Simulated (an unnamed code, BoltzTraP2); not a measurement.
# CdSiN2 (invented, CuAu-ordered zincblende type): deformation potentials from strained cells

What does a small strain do to the gap and valleys of CdSiN2 (invented, CuAu-ordered zincblende type)? The cell was relaxed beforehand at this level; its volume lies 12.8 % under that of the starting entry.

Method: DFT PBEsol, scalar-relativistic, plane waves, PAW, in the unnamed code.

**1. The structure**

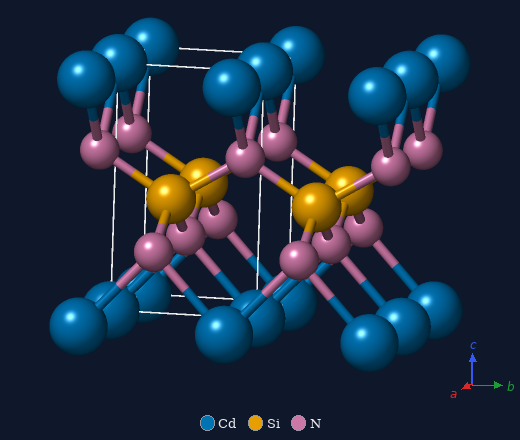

The cell as given, slightly off an axis (cadmium blue, silicon orange, nitrogen pink). 2×2×1 cells are drawn. Some periodic images of atoms are drawn too.

Structure file:

```cif
data_structure
_symmetry_space_group_name_H-M 'P-4m2'
_symmetry_Int_Tables_number 115
_cell_length_a 3.0376
_cell_length_b 3.0376
_cell_length_c 5.0727
_cell_angle_alpha 90.000
_cell_angle_beta 90.000
_cell_angle_gamma 90.000
_cell_volume 46.81
loop_
_atom_site_label
_atom_site_type_symbol
_atom_site_symmetry_multiplicity
_atom_site_Wyckoff_symbol
_atom_site_fract_x
_atom_site_fract_y
_atom_site_fract_z
_atom_site_occupancy
Cd1 Cd 1 a 0.00000 0.00000 0.00000 1
Si1 Si 1 c 0.50000 0.50000 0.50000 1
N1 N 2 g 0.00000 0.50000 0.31798 1
```

**2. Tight relaxation**

The runs that follow take small differences, which need a base closer to rest than an ordinary relaxation gives.

input.yaml

```yaml
crystal:
  lattice:
    - [3.0375942773, 0.0, 0.0]
    - [0.0, 3.0375942773, 0.0]
    - [0.0, 0.0, 5.0727373573]
  atoms:
    - { symbol: Cd, position: [0.0, 0.0, 0.0] }
    - { symbol: Si, position: [0.5, 0.5, 0.5] }
    - { symbol: "N", position: [0.0, 0.5, 0.3179808497] }
    - { symbol: "N", position: [0.5, 0.0, 0.6820191503] }
kpoints:
  mp_grid: { grid: [10, 10, 6] }
hamiltonian:
  xc: pbesol
scf:
  occupations: { method: fixed }
output:
  forces: true
  stress: true
  eigenvalues: true
relax:
  adjacent_minimum: "off"
  f_tol: 0.001
  max_steps: 60
  cell: { stress_tol: 0.01 }
```

Run with:

```
> dft run input.yaml --threads 2 --pin off --max-ram 5120MiB --backend cpu --events-out ev --progress --plain --runs-dir out
```

Numbers of over 12 decimals in the logs are rounded to 6 here.

The program printed:

```text
Engine: dft, aarch64-unknown-linux-gnu
Pseudopotentials: kind: paw
Pseudopotential: Cd, paw, valence charge 20, recommended cutoff 420 eV (normal), Cd.paw
Pseudopotential: Si, paw, valence charge 4, recommended cutoff 420 eV (normal), Si.paw
Pseudopotential: N, paw, valence charge 5, recommended cutoff 420 eV (normal), N.paw
Functional definition: PBEsol
  exchange = pbesol_x
[...]
F+E_penalty+E_count = -9564.51536073 eV   max|allowed force component| = 7.480e-4 eV/Å   (the final SCF, on the basis selected at the relaxed cell)
  cell:  # Å, volume = 46.8031 Å³
    - [3.037638, 0, 0]
    - [0, 3.037638, 0.0]
    - [0, 0.0, 5.072272]
  atoms:
    - { symbol: Cd, position: [0, 0, 0.0] }
    - { symbol: Si, position: [0.5, 0.5, 0.5] }
    - { symbol: N, position: [0, 0.5, 0.317977] }
    - { symbol: N, position: [0.5, 0, 0.682023] }
[key lines of the parts left out:]
SCF converged after 6 iterations
Free energy (F): -9564.515361 eV
Fermi energy:    11.643219 eV
P = ⅓ Tr σ = -0.0031 GPa (-0.031 kbar)
```

Wall time 11 s (2 threads of Arm Neoverse V2, shared host); peak memory 0.4 GiB.

Little changed from the start: no atom moved by 0.005 Å and no cell edge by 0.1 %.

Numbers from this step:

- free energy: -9564.5154 eV
- pressure: -0.003122 GPa
- energy per atom: -2391.1288 eV
- volume per atom: 11.70 Å³
- VBM k: 0, -0.5, -0.5
- CBM k: 0, 0, 0
- gap on the ground-state mesh: 1.170 eV
- direct gap on the ground-state mesh: 1.189 eV

**3. Curvature at the band edges**

Central differences along 13 directions give the curvature at each extremum. Two step lengths are used, which the caption names.

input.yaml

```yaml
crystal:
  lattice:
    - [3.037637888, 0.0, 0.0]
    - [0.0, 3.037637888, 0.0]
    - [0.0, 0.0, 5.072272005]
  atoms:
    - { symbol: Cd, position: [0.0, 0.0, 0.0] }
    - { symbol: Si, position: [0.5, 0.5, 0.5] }
    - { symbol: "N", position: [0.0, 0.5, 0.3179772032] }
    - { symbol: "N", position: [0.5, 0.0, 0.6820227968] }
kpoints:
  mp_grid: { grid: [10, 10, 6] }
hamiltonian:
  xc: pbesol
scf:
  occupations: { method: gaussian, width: 0.01 }
  n_extra_bands: 10
output:
  eigenvalues: true
  eigenstates:
    kpoints:
      - [0.0, 0.0, 0.0]
      - [0.003867641, 0.0, 0.0]
      - [0.0, 0.003867641, 0.0]
      - [0.0, 0.0, 0.006458217]
      - [0.002734835, 0.002734835, 0.0]
      - [0.002734835, -0.002734835, 0.0]
      - [0.002734835, 0.0, 0.004566649]
      - [0.002734835, 0.0, -0.004566649]
      [... 151 more points cut here ...]
checkpoint:
  read: start.run
  write: ck
  compress: false
  write_wavefunctions: false
  write_every: 100000
```

The program printed:

```text
Warning: checkpoint.read: basis.xc_grid differs: saved 2, current 1 (points along each axis for each point of the dense box; where the key is left out runs that use forces, runs that use the stress, dielectric runs by a finite field, finite-displacement phonons, runs of phonons.displacement_patterns under a GGA or a meta-GGA, phonons by method: dfpt, dielectric runs by the response, runs on support functions, runs on [...]
[...]
--- Band table (eV; the first three rows and the last of 84) ---
  k-point 0: bands = [... 13 lower, 7.6781, 9.1442, 11.6241, 11.6241, 12.8131, 15.9137, 17.9067, 22.3686, ... 6 higher]
  k-point 1: bands = [... 13 lower, 7.7681, 8.8670, 11.5106, 11.5106, 13.2454, 15.8186, 17.6975, 21.1277, ... 6 higher]
  k-point 2: bands = [... 13 lower, 7.9604, 8.2717, 11.2729, 11.2729, 14.2874, 15.6256, 16.9333, 20.0322, ... 6 higher]
  k-point 83: bands = [... 13 lower, 7.3478, 8.1846, 8.1846, 9.7569, 17.1601, 17.1601, 19.1665, 19.1665, ... 6 higher]
[key lines of the parts left out:]
SCF converged after 6 iterations
Free energy (F): -9564.515358 eV
Fermi energy:    12.228166 eV
```

Run time: 10 s. Hardware: 2 threads; peak memory 0.39 GiB; 20 s of CPU time.

This step gave:

```
gap                             : 1.170 eV
least direct gap at the extrema : 1.189 eV
```

Principal masses from central differences at 0.008 and 0.03 1/Å; none where several bands meet, where no mass tensor could be fitted or where the gap at the point is too small for a parabola. Band extrema:

```csv
band,point,k1,k2,k3,valleys in the zone,degeneracy,E - E_VBM (eV),direct gap there (eV),m1 (m_e),m2 (m_e),m3 (m_e),DOS mass of one valley (m_e),conductivity mass (m_e),non-parabolicity (1/eV)
conduction,Γ,0,0,0,1,1,1.17,1.189,0.178,0.178,0.348,0.223,0.213,-
valence,R,0,-0.5,-0.5,2,1,0,3.229,0.973,3.56,4.98,2.58,1.99,-
valence,Γ,0,0,0,1,2,-0.0192,1.189,-,-,-,-,-,-
```

The refined gap is 1.170 eV, within a few meV of the value on the ground-state mesh.

**4. Strained cell: uniform, +0.5 %**

Uniform scaling of the cell gives the volume potentials and the stiffness against it.

The cell differs from the one that the last finished run ended in (a 3.038 → 3.053 Å, b 3.038 → 3.053 Å, c 5.072 → 5.098 Å).

input.yaml

```yaml
crystal:
  lattice:
    - [3.0528260774, 0.0, 0.0]
    - [0.0, 3.0528260774, 0.0]
    - [0.0, 0.0, 5.0976333651]
  atoms:
    - { symbol: Cd, position: [0.0, 0.0, 0.0] }
    - { symbol: Si, position: [0.5, 0.5, 0.5] }
    - { symbol: "N", position: [0.0, 0.5, 0.3179772032] }
    - { symbol: "N", position: [0.5, 0.0, 0.6820227968] }
kpoints:
  mp_grid: { grid: [8, 8, 4] }
hamiltonian:
  xc: pbesol
scf:
  occupations: { method: gaussian, width: 0.01 }
  n_extra_bands: 7
output:
  forces: true
  stress: true
  eigenvalues: true
  eigenstates: { kpoints: [[0.0, 0.0, 0.0], [0.0, 0.5, 0.5], [0.5, 0.0, 0.5]] }
  write_potential: true
  volumetric_format: npy
relax:
  adjacent_minimum: "off"
  f_tol: 0.002
  max_steps: 30
```

The program printed:

```text
[...]
k-point 44: bands = [... 13 lower, 7.1841, 7.9851, 7.9851, 9.5301, 16.8814, 16.8814, 18.8450, 18.8450, ... 3 higher]
--- Relaxed structure (3 steps of the walk, 3 accepted, 0 SCFs on fresh bases) ---
  F+E_penalty+E_count = -9564.50868120 eV   max|allowed force component| = 5.973e-5 eV/Å
  atoms:
    - { symbol: Cd, position: [0, 0.0, 0.0] }
    - { symbol: Si, position: [0.5, 0.5, 0.5] }
    - { symbol: N, position: [0, 0.5, 0.318413] }
    - { symbol: N, position: [0.5, 0.0, 0.681587] }
[key lines of the parts left out:]
SCF converged after 6 iterations
Free energy (F): -9564.508681 eV
Fermi energy:    11.943515 eV
P = ⅓ Tr σ = -2.7702 GPa (-27.702 kbar)
```

It took 6.8 s on 2 threads; peak memory 0.37 GiB.

No atom moved by 0.005 Å in the relaxation.

A gap read on the k-mesh alone can miss the band edges.

From the run's Fermi level; bands 1 to 17 are filled. Levels at the listed points:

```csv
k1,k2,k3,band 15 (eV),band 16 (eV),band 17 (eV),band 18 (eV),band 19 (eV),band 20 (eV)
0,0,0,-3.009,-0.565,-0.565,0.542,3.674,5.606
0,0.5,0.5,-2.383,-1.907,-0.5421,2.616,3.422,5.515
0.5,0,0.5,-2.383,-1.907,-0.5421,2.616,3.422,5.515
```

The pressure is -2.77 GPa.

**5. Strained cell: uniform, -0.5 %**

The opposite sign, so that central differences cancel the even orders.

The cell differs from the one that the last finished run ended in (a 3.053 → 3.022 Å, b 3.053 → 3.022 Å, c 5.098 → 5.047 Å).

input.yaml, as its differences from that of step 4:

```diff
@@ -2,5 +2,5 @@
   lattice:
-    - [3.0528260774, 0.0, 0.0]
-    - [0.0, 3.0528260774, 0.0]
-    - [0.0, 0.0, 5.0976333651]
+    - [3.0224496985, 0.0, 0.0]
+    - [0.0, 3.0224496985, 0.0]
+    - [0.0, 0.0, 5.046910645]
   atoms:
```

The program printed:

```text
[...]
Crystal: 4 atoms, lattice volume = 46.105 Å³
Basis set: ecut = 420 eV, 873 PW (Γ), exchange–correlation on 48×48×72 points (8 copies of the dense FFT grid, shifted against one another)
Bands: 24, of which v1, the nominal top of the filled ones, is band 17 counted from 1 (16 counted from 0)
Symmetry: 8 space group operations
[...]
k-point 44: bands = [... 13 lower, 7.5158, 8.3888, 8.3888, 9.9898, 17.4445, 17.4445, 19.4941, 19.4941, ... 3 higher]
--- Relaxed structure (3 steps of the walk, 3 accepted, 0 SCFs on fresh bases) ---
  F+E_penalty+E_count = -9564.50865085 eV   max|allowed force component| = 5.763e-5 eV/Å
  atoms:
    - { symbol: Cd, position: [0, 0.0, 0] }
    - { symbol: Si, position: [0.500000, 0.500000, 0.5] }
    - { symbol: N, position: [0, 0.500000, 0.317565] }
    - { symbol: N, position: [0.500000, 0.0, 0.682435] }
[key lines of the parts left out:]
SCF converged after 6 iterations
Free energy (F): -9564.508651 eV
Fermi energy:    12.518622 eV
P = ⅓ Tr σ = 2.9560 GPa (29.560 kbar)
```

Wall time 6.6 s (2 threads); peak memory 0.37 GiB.

Hardly anything moved in the relaxation; the energy changed by under 0.2 meV an atom.

From the run's Fermi level; bands 1 to 17 are filled. Levels at the listed points:

```csv
k1,k2,k3,band 15 (eV),band 16 (eV),band 17 (eV),band 18 (eV),band 19 (eV),band 20 (eV)
0,0,0,-3.16,-0.6436,-0.6436,0.6274,3.698,5.751
0,0.5,0.5,-2.496,-2.036,-0.6274,2.672,3.527,5.614
0.5,0,0.5,-2.496,-2.036,-0.6274,2.672,3.527,5.614
```

The pressure is 2.96 GPa.

**6. Strained cell: along x, +0.5 %**

A stretch along x gives the potentials and stresses for that axis.

The cell differs from the one that the last finished run ended in (a 3.022 → 3.053 Å, b 3.022 → 3.038 Å, c 5.047 → 5.072 Å).

input.yaml, as its differences from that of step 5:

```diff
@@ -2,5 +2,5 @@
   lattice:
-    - [3.0224496985, 0.0, 0.0]
-    - [0.0, 3.0224496985, 0.0]
-    - [0.0, 0.0, 5.046910645]
+    - [3.0528260774, 0.0, 0.0]
+    - [0.0, 3.037637888, 0.0]
+    - [0.0, 0.0, 5.072272005]
   atoms:
```

The program printed:

```text
[...]
Crystal: 4 atoms, lattice volume = 47.037 Å³
Basis set: ecut = 420 eV, 901 PW (Γ), exchange–correlation on 48×48×72 points (8 copies of the dense FFT grid, shifted against one another)
Bands: 24, of which v1, the nominal top of the filled ones, is band 17 counted from 1 (16 counted from 0)
Symmetry: 4 space group operations
[...]
--- Relaxed structure (4 steps of the walk, 4 accepted, 0 SCFs on fresh bases) ---
  F+E_penalty+E_count = -9564.51356164 eV   max|allowed force component| = 1.491e-3 eV/Å
  atoms:
    - { symbol: Cd, position: [0.0, 0, -0.000461006] }
    - { symbol: Si, position: [0.500000, 0.500000, 0.499802] }
    - { symbol: N, position: [0.0, 0.500000, 0.318504] }
    - { symbol: N, position: [0.500000, 0, 0.682155] }
[key lines of the parts left out:]
SCF converged after 6 iterations
Free energy (F): -9564.513562 eV
Fermi energy:    12.141709 eV
P = ⅓ Tr σ = -0.9269 GPa (-9.269 kbar)
```

The job ended after 14 s (2 threads; peak memory 0.4 GiB).

Hardly anything moved in the relaxation; the energy changed by under 0.2 meV an atom.

From the run's Fermi level; bands 1 to 17 are filled. Levels at the listed points:

```csv
k1,k2,k3,band 15 (eV),band 16 (eV),band 17 (eV),band 18 (eV),band 19 (eV),band 20 (eV)
0,0,0,-3.067,-0.6222,-0.5794,0.5623,3.671,5.634
0,0.5,0.5,-2.416,-1.95,-0.6081,2.623,3.477,5.5
0.5,0,0.5,-2.435,-1.943,-0.5623,2.646,3.45,5.565
```

**7. Strained cell: along x, -0.5 %**

The opposite sign, so that central differences cancel the even orders.

The cell differs from the one that the last finished run ended in (a 3.053 → 3.022 Å).

input.yaml, as its differences from that of step 6:

```diff
@@ -2,3 +2,3 @@
   lattice:
-    - [3.0528260774, 0.0, 0.0]
+    - [3.0224496985, 0.0, 0.0]
     - [0.0, 3.037637888, 0.0]
```

The program printed:

```text
[...]
Crystal: 4 atoms, lattice volume = 46.569 Å³
Basis set: ecut = 420 eV, 881 PW (Γ), exchange–correlation on 48×48×72 points (8 copies of the dense FFT grid, shifted against one another)
Bands: 24, of which v1, the nominal top of the filled ones, is band 17 counted from 1 (16 counted from 0)
Symmetry: 4 space group operations
[...]
k-point 74: bands = [... 13 lower, 7.4069, 8.2436, 8.2689, 9.8395, 17.2273, 17.2610, 19.2442, 19.2527, ... 3 higher]
--- Relaxed structure (4 steps of the walk, 4 accepted, 0 SCFs on fresh bases) ---
  F+E_penalty+E_count = -9564.51357808 eV   max|allowed force component| = 1.362e-3 eV/Å
  atoms:
    - { symbol: Cd, position: [0, 0, 0.000464066] }
    - { symbol: Si, position: [0.500000, 0.5, 0.500206] }
    - { symbol: N, position: [0, 0.5, 0.317457] }
    - { symbol: N, position: [0.500000, 0, 0.681873] }
[key lines of the parts left out:]
SCF converged after 6 iterations
Free energy (F): -9564.513578 eV
Fermi energy:    12.338488 eV
P = ⅓ Tr σ = 0.9345 GPa (9.345 kbar)
```

The job ended after 14 s (2 threads; peak memory 0.4 GiB; 27 s of CPU time).

No atom moved by 0.005 Å in the relaxation.

From the run's Fermi level; bands 1 to 17 are filled. Levels at the listed points:

```csv
k1,k2,k3,band 15 (eV),band 16 (eV),band 17 (eV),band 18 (eV),band 19 (eV),band 20 (eV)
0,0,0,-3.124,-0.6509,-0.6081,0.5837,3.675,5.703
0,0.5,0.5,-2.486,-2.015,-0.5837,2.641,3.449,5.609
0.5,0,0.5,-2.466,-2.022,-0.6292,2.62,3.476,5.541
```

[end of part 1 of 2]

[Launcher and loader lines and one remark on files are left out of these logs.]

[Logs are printed without paths, hosts, clocks, repeated set-up lines and the standing remarks that a program may print on its own settings, such as how far it seeks lower states.]

[Hosts, paths, dates, database ids (printed as entryN), source tags and the programs' standing remarks are cut or masked in the printed files.]
